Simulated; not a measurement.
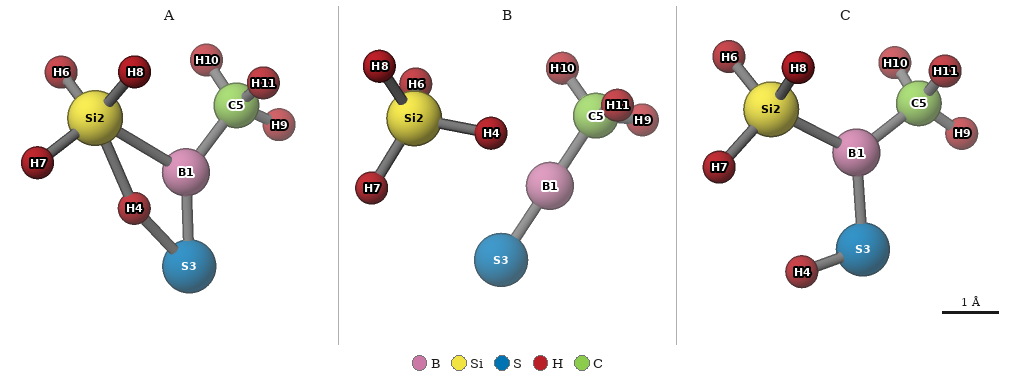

Three geometries of CH7BSSi: a saddle point and the two minima that it joins, in shuffled order. The picture is a ball-and-stick view, seen at a tilt. Sticks join atoms that are closer than about 1.2 times the sum of their covalent radii (a little more with hydrogen).

Stationary points at PBE0-D4/def2-TZVP, single-point energies with CCSD(T)/CBS, PBE-D4, r2SCAN0-D4 (def2-TZVPP where no basis is named). The energies are electronic, without zero-point or thermal terms, and both ends are the minima reached downhill from the saddle, with any fragments still in contact. CCSD(T)/CBS stands for a frozen-core estimate: MP2 correlation extrapolated from def2-TZVPP and def2-QZVPP, CCSD(T) minus MP2 from the smaller set.

Identify the saddle point and describe the reaction.

Answer. Frame A is the saddle point. Counted by bonded pieces, C holds CH₇BSSi and B holds CH₃BS + SiH₄. From C over the saddle to B, a bond forms: Si2–H4 (3.07 → 1.85 → 1.49 Å). Bonds break: B1–Si2 (2.02 → 2.23 → 3.70 Å), S3–H4 (1.34 → 1.72 → 3.73 Å). The saddle has one imaginary mode, 1064i cm⁻¹. With CCSD(T)/CBS the barrier is 45.8 kcal/mol from C and 41.4 kcal/mol from B, and B lies 4.4 kcal/mol above C.

```tsv
level	barrier from C (kcal/mol)	barrier from B (kcal/mol)	B less C (kcal/mol)
CCSD(T)/CBS	45.8	41.4	4.4
PBE-D4	38.0	30.1	7.9
r2SCAN0-D4	44.6	37.4	7.2
```

Against CCSD(T)/CBS, r2SCAN0-D4 comes closest on the barrier from C (−1.2 kcal/mol) and PBE-D4 misses most (−7.8 kcal/mol).

Wall times with 11 atoms in the input, where recorded: PBE-D4/def2-TZVPP (3 runs), 0.95 to 1.1 s each; r2SCAN0-D4/def2-TZVPP (3 runs), 1.9 to 2.1 s each; PBE0-D4/def2-TZVP vibrational analysis (3 runs), 61 to 73 s each. They ran on 4 threads of AMD EPYC 9R45. Launch command: `dft run in.yaml --threads 4 --pin off --events-out ev --progress --plain --max-ram 9574MiB`. This isn't a like-for-like benchmark. The hosts were shared, so the times are rough. The program was a development build.
